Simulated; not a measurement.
# Ca3Ti: a trial structure relaxed

Aim: relax Ca3Ti from this start, Cu3Au (L1_2) type (Pm-3m, No. 221), and see where it ends.

Program: an electronic-structure code. Level of theory: DFT r2SCAN, scalar-relativistic, plane waves, PAW. These are calculated values, not measurements.

## 1. The structure to begin with

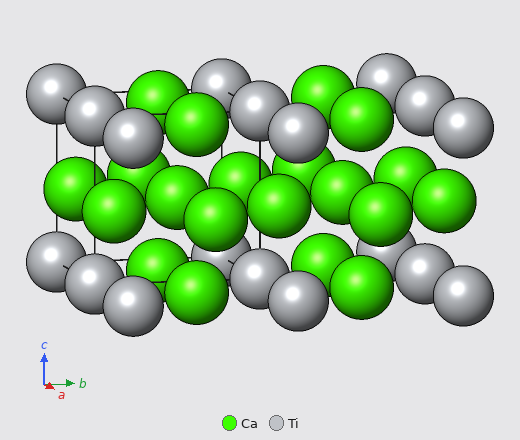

The starting structure, seen slightly off an axis (calcium green, titanium light grey). 2×2×1 cells are drawn. Atoms on the faces are drawn again on the opposite ones.

Structure file:

```cif
data_structure
_symmetry_space_group_name_H-M 'Pm-3m'
_symmetry_Int_Tables_number 221
_cell_length_a 4.5935
_cell_length_b 4.5935
_cell_length_c 4.5935
_cell_angle_alpha 90.000
_cell_angle_beta 90.000
_cell_angle_gamma 90.000
_cell_volume 96.93
loop_
_atom_site_label
_atom_site_type_symbol
_atom_site_symmetry_multiplicity
_atom_site_Wyckoff_symbol
_atom_site_fract_x
_atom_site_fract_y
_atom_site_fract_z
_atom_site_occupancy
Ca1 Ca 3 c 0.00000 0.50000 0.50000 1
Ti1 Ti 1 a 0.00000 0.00000 0.00000 1
```

## 2. Probe: one point at the start

The input, input.yaml:

```yaml
crystal:
  lattice:
    - [4.5935423263, 0.0, 0.0]
    - [0.0, 4.5935423263, 0.0]
    - [0.0, 0.0, 4.5935423263]
  atoms:
    - { symbol: Ca, position: [0.0, 0.5, 0.5] }
    - { symbol: Ca, position: [0.5, 0.0, 0.5] }
    - { symbol: Ca, position: [0.5, 0.5, 0.0] }
    - { symbol: Ti, position: [0.0, 0.0, 0.0] }
basis:
  ecutwfc: 500
kpoints:
  mp_grid: { grid: [4, 4, 4] }
hamiltonian:
  xc: r2scan
scf:
  occupations: { method: gaussian, width: 0.1 }
  lower_state_search: "off"
output:
  forces: true
  stress: true
  eigenvalues: true
```

The run is started by

```console
> dft run input.yaml --threads 1 --pin off --max-ram 2560MiB --backend cpu --events-out ev --progress --plain --runs-dir out
```

What it wrote (excerpt; [...] marks lines left out):

```text
Warning: RAYON_NUM_THREADS=1 ignored (pool sized by the plan → 1); use --threads N
[...]
Pseudopotentials: kind: paw
Pseudopotential: Ca, paw, valence charge 10, recommended cutoff 500 eV (meta_gga), Ca.paw
Pseudopotential: Ti, paw, valence charge 12, recommended cutoff 500 eV (meta_gga), Ti.paw
Functional definition: r2SCAN
[...]
Crystal: 4 atoms, lattice volume = 96.927 Å³
Basis set: ecut = 500 eV, 2517 PW (Γ), exchange–correlation on 144×144×144 points (64 copies of the dense FFT grid, shifted against one another)
Bands: 26, of which v1, the nominal top of the filled ones, is band 21 counted from 1 (20 counted from 0)
Symmetry: 48 space group operations
[...]
SCF converged after 8 iterations
Free energy (F): -7965.726514 eV
[...]
E sigma→0 (E₀):  -7965.710145 eV
Entropy (-TS):   -0.032738 eV (-8.185 meV/atom)
Fermi energy:    9.583285 eV
[...]
--- Forces (eV/Å), atoms counted from 1 ---
  atom   1  Ca     0.00000000    -0.00000000     0.00000000
  atom   2  Ca     0.00000000    -0.00000000    -0.00000000
  atom   3  Ca     0.00000000    -0.00000000     0.00000000
  atom   4  Ti    -0.00000000     0.00000000     0.00000000
[...]
--- Stress (GPa, compression-positive) ---
       13.693205       0.000000      -0.000000
        0.000000      13.693205       0.000000
        0.000000      -0.000000      13.693205
  P = ⅓ Tr σ = 13.6932 GPa (136.932 kbar)
--- Band table (eV; the first three rows and the last of 10) ---
[... band rows left out ...]
[...]
```

Wall time 13 s (1 thread of AMD EPYC (Zen 3), shared host); peak memory 0.55 GiB.

From the probe: pressure 13.7 GPa, largest force 0.00 eV/Å, gap on this mesh none (metal). With stress or forces this large, a rough relaxation on a coarse mesh goes ahead of the careful one.

(Continued in part 2 of 3.)
